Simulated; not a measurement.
# Transmission over the surface Brillouin zone: Pd(100) / three layers of Ir(100) / Pd(100)

Electrons pass Pd(100) / three layers of Ir(100) / Pd(100) along the stacking direction (PBE). Each point is one wave vector in the plane, which is kept on the way through; one spin is counted, at 0.01 eV from the Fermi level. The mesh has 26 × 26 points. All parts share one lattice in the plane, so those that would have another are stretched or squeezed there. The atoms stand where they were built, without relaxation. Spin–orbit coupling is left out.

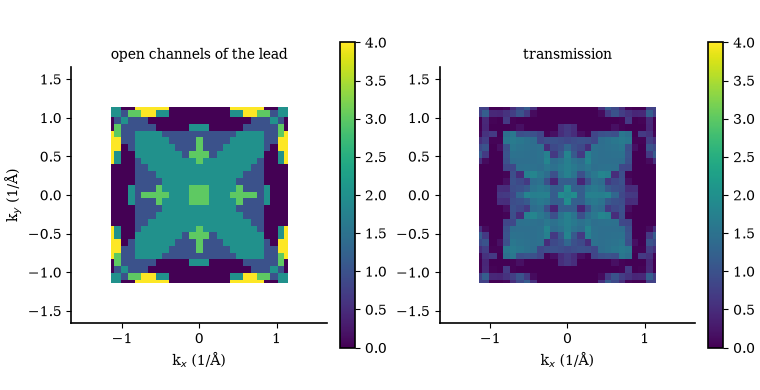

Averaged over the zone the lead offers 1.45 channels a cell and 0.75 passes, 52 %. Over 24 % of the zone the lead has no channel at this energy, so nothing can pass there.

Unless a measurement is named, the values are calculated.

Measured cost: 2.6 min on 4 threads of Intel Xeon Platinum 8559C (Emerald Rapids), shared host (SCF and transmission, PBE, Ir3Pd8, 11 atoms, k-mesh 14×14×2, cutoff 420 eV).
